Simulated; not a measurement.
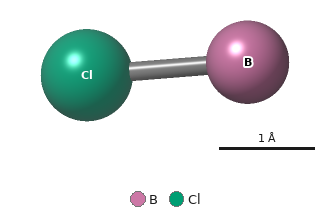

Fig. 1: The structure as given in the input (ball-and-stick view, seen at a tilt).

# BCl: frequency calculation

System: BCl, SMILES [B]Cl.
Method: B97M-V/pcseg-2, RKS.

The geometry was optimised with B97M-V/pcseg-2. Figures and captions count atoms from 1; the log counts them from 0 in places.

## What the program printed
```
Functional definition: B97M-V
  name "B97M-V"
  parameter cx00 = 1.000
  parameter cx01 = 1.308
  parameter cx02 = 1.901
  parameter cx10 = 0.416
  parameter cx11 = 3.070
  parameter css00 = 1.000
  parameter css02 = -1.855
  parameter css10 = -5.668
  parameter css32 = -20.497
  parameter css42 = -20.364
  parameter cos00 = 1.000
  parameter cos01 = 1.573
  parameter cos03 = -6.298
  parameter cos10 = 2.535
  parameter cos32 = -6.427
  parameter b = 6.0
  parameter c = 0.01
  gx(w, u) = cx00 + cx01*u + cx02*u^2 + (cx10 + cx11*u)*w
  gss(w, u) = css00 + css02*u^2 + css10*w + (css32*w^3 + css42*w^4)*u^2
  gos(w, u) = cos00 + cos01*u + cos03*u^3 + cos10*w + cos32*w^3*u^2
  exchange = spin_sum(e_x_unif_s*gx(b97_w, b97_u_x))
  correlation = spin_sum(e_c_pw_mod_same_spin*gss(b97_w, b97_u_same))
      + integral(e_c_pw_mod_opposite_spin*gos(b97_w_opposite, b97_u_opposite)) + vv10(b, c)
448 factors; their error is unknown
mean field evaluation 1: about -13194.1556 eV, gradient 1.3e1 eV
mean field evaluation 2: about -13193.8219 eV, gradient 1.7e1 eV
mean field evaluation 4: about -13194.7033 eV, gradient 7.8e-1 eV
mean field evaluation 8: about -13194.5492 eV, gradient 3.1e-1 eV
mean field evaluation 16: about -13194.5497 eV, gradient 3.0e-5 eV
mean field -13194.54972001 eV, -484.8907586232 hartree, gradient 2.9e-5 eV, S^2 0.000000; 0 other end points of the search recorded, 0 dependent functions left out
the calculation of the forces begins
reference -13194.54979246 eV, -484.8907612860 hartree; 11, 11 occupied and 53, 53 virtual orbitals, 448 factors
these checks for a lower state are left out or cut short: stability, starts, cluster_reference, orbital_swaps, neighbouring_geometries, increment
448 factors; their error is unknown
mean field evaluation 32: about -13194.5497 eV, gradient 2.2e-6 eV
mean field -13194.54972000 eV, -484.8907586231 hartree, gradient 2.5e-6 eV, S^2 0.000000; 0 other end points of the search recorded, 0 dependent functions left out
the calculation of the forces begins
reference -13194.54979246 eV, -484.8907612859 hartree; 11, 11 occupied and 53, 53 virtual orbitals, 448 factors
these checks for a lower state are left out or cut short: stability, starts, cluster_reference, orbital_swaps, neighbouring_geometries, increment
448 factors; their error is unknown
mean field -13194.54972000 eV, -484.8907586231 hartree, gradient 2.5e-6 eV, S^2 0.000000; 0 other end points of the search recorded, 0 dependent functions left out
the calculation of the forces begins
reference -13194.54979246 eV, -484.8907612859 hartree; 11, 11 occupied and 53, 53 virtual orbitals, 448 factors
these checks for a lower state are left out or cut short: stability, starts, cluster_reference, orbital_swaps, neighbouring_geometries, increment
448 factors; their error is unknown
mean field -13194.54972000 eV, -484.8907586231 hartree, gradient 2.5e-6 eV, S^2 0.000000; 0 other end points of the search recorded, 0 dependent functions left out
the calculation of the forces begins
reference -13194.54979246 eV, -484.8907612859 hartree; 11, 11 occupied and 53, 53 virtual orbitals, 448 factors
these checks for a lower state are left out or cut short: stability, starts, cluster_reference, orbital_swaps, neighbouring_geometries, increment
448 factors; their error is unknown
mean field evaluation 64: about -13194.7052 eV, gradient 9.0e-3 eV
mean field -13194.54972000 eV, -484.8907586231 hartree, gradient 2.5e-6 eV, S^2 0.000000; 0 other end points of the search recorded, 0 dependent functions left out
the calculation of the forces begins
reference -13194.54979246 eV, -484.8907612859 hartree; 11, 11 occupied and 53, 53 virtual orbitals, 448 factors
these checks for a lower state are left out or cut short: stability, starts, cluster_reference, orbital_swaps, neighbouring_geometries, increment
448 factors; their error is unknown
mean field -13194.54966079 eV, -484.8907564470 hartree, gradient 2.5e-6 eV, S^2 0.000000; 0 other end points of the search recorded, 0 dependent functions left out
the calculation of the forces begins
reference -13194.54973314 eV, -484.8907591059 hartree; 11, 11 occupied and 53, 53 virtual orbitals, 448 factors
these checks for a lower state are left out or cut short: stability, starts, cluster_reference, orbital_swaps, neighbouring_geometries, increment
448 factors; their error is unknown
mean field evaluation 96: about -13194.5497 eV, gradient 1.1e-5 eV
mean field -13194.54965701 eV, -484.8907563080 hartree, gradient 2.6e-6 eV, S^2 0.000000; 0 other end points of the search recorded, 0 dependent functions left out
the calculation of the forces begins
reference -13194.54972957 eV, -484.8907589746 hartree; 11, 11 occupied and 53, 53 virtual orbitals, 448 factors
these checks for a lower state are left out or cut short: stability, starts, cluster_reference, orbital_swaps, neighbouring_geometries, increment
448 factors; their error is unknown
mean field -13194.54972000 eV, -484.8907586231 hartree, gradient 2.5e-6 eV, S^2 0.000000; 0 other end points of the search recorded, 0 dependent functions left out
the calculation of the forces begins
reference -13194.54979246 eV, -484.8907612859 hartree; 11, 11 occupied and 53, 53 virtual orbitals, 448 factors
these checks for a lower state are left out or cut short: stability, starts, cluster_reference, orbital_swaps, neighbouring_geometries, increment
448 factors; their error is unknown
mean field evaluation 128: about -13194.5497 eV, gradient 1.1e-6 eV
mean field -13194.54972000 eV, -484.8907586231 hartree, gradient 2.5e-6 eV, S^2 0.000000; 0 other end points of the search recorded, 0 dependent functions left out
the calculation of the forces begins
reference -13194.54979246 eV, -484.8907612859 hartree; 11, 11 occupied and 53, 53 virtual orbitals, 448 factors
these checks for a lower state are left out or cut short: stability, starts, cluster_reference, orbital_swaps, neighbouring_geometries, increment
448 factors; their error is unknown
mean field -13194.54972000 eV, -484.8907586231 hartree, gradient 2.5e-6 eV, S^2 0.000000; 0 other end points of the search recorded, 0 dependent functions left out
the calculation of the forces begins
reference -13194.54979246 eV, -484.8907612859 hartree; 11, 11 occupied and 53, 53 virtual orbitals, 448 factors
these checks for a lower state are left out or cut short: stability, starts, cluster_reference, orbital_swaps, neighbouring_geometries, increment
448 factors; their error is unknown
mean field evaluation 160: about -13194.5497 eV, gradient 2.5e-6 eV
mean field -13194.54972000 eV, -484.8907586231 hartree, gradient 2.5e-6 eV, S^2 0.000000; 0 other end points of the search recorded, 0 dependent functions left out
the calculation of the forces begins
reference -13194.54979246 eV, -484.8907612859 hartree; 11, 11 occupied and 53, 53 virtual orbitals, 448 factors
these checks for a lower state are left out or cut short: stability, starts, cluster_reference, orbital_swaps, neighbouring_geometries, increment
448 factors; their error is unknown
mean field -13194.54965701 eV, -484.8907563080 hartree, gradient 2.6e-6 eV, S^2 0.000000; 0 other end points of the search recorded, 0 dependent functions left out
the calculation of the forces begins
reference -13194.54972957 eV, -484.8907589746 hartree; 11, 11 occupied and 53, 53 virtual orbitals, 448 factors
these checks for a lower state are left out or cut short: stability, starts, cluster_reference, orbital_swaps, neighbouring_geometries, increment
448 factors; their error is unknown
mean field -13194.54966079 eV, -484.8907564470 hartree, gradient 2.5e-6 eV, S^2 0.000000; 0 other end points of the search recorded, 0 dependent functions left out
the calculation of the forces begins
reference -13194.54973314 eV, -484.8907591059 hartree; 11, 11 occupied and 53, 53 virtual orbitals, 448 factors
Total energy: -13194.54979246 eV, -484.8907612860 hartree
Atom 0 at    -0.000000    -0.000000    -0.073935 Å, force     0.000000     0.000000     0.000925 eV/Å
Atom 1 at     0.000000     0.000000     1.652465 Å, force     0.000000    -0.000000    -0.000925 eV/Å
Dipole moment:     0.000000     0.000000     0.319139 e Å
Vibrations: 801.18 cm⁻¹, zero-point energy 0.049667 eV
```

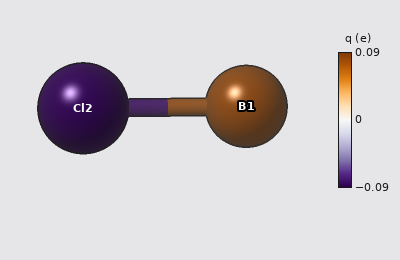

Fig. 2: Mulliken charges, as the colour of each atom (ball-and-stick view, seen on its broad side; atoms are numbered from 1 in the order of the input). By element: B +0.09 and Cl −0.09 e.

The run was set up as follows.

## Input file
```yaml
basis:
  gaussian:
    orbitals: pcseg-2
    final_grid: {core_spheres: 3, valence_spheres: 3, degree: 7}
crystal:
  periodic: [false, false, false]
  atoms:
    - {symbol: B, position_ang: [-0.000000, -0.000000, -0.073935]}
    - {symbol: Cl, position_ang: [0.000000, 0.000000, 1.652465]}
hamiltonian:
  xc: {name: B97M-V}
phonons: {}
```

Run as:
```bash
dft run job.yaml --threads 1 --pin off --max-ram 3480MiB --events-out events.jsonl --progress --plain --runs-dir runs
```

## Results in brief

| quantity | value |
| --- | --- |
| outcome | converged |
| total energy | −484.890761 hartree |
| basis functions | 64 |
| largest force | 0.001 eV/Å |
| zero-point energy | 0.001825 hartree |
| dipole moment | 1.53 D |
| wavenumbers, lowest and highest | 801 cm⁻¹ |
| hardware | 1 thread of Arm Neoverse V1, 24 GiB of memory available, shared host |
| wall time | 14 s |
| peak memory | 0.092 GiB |
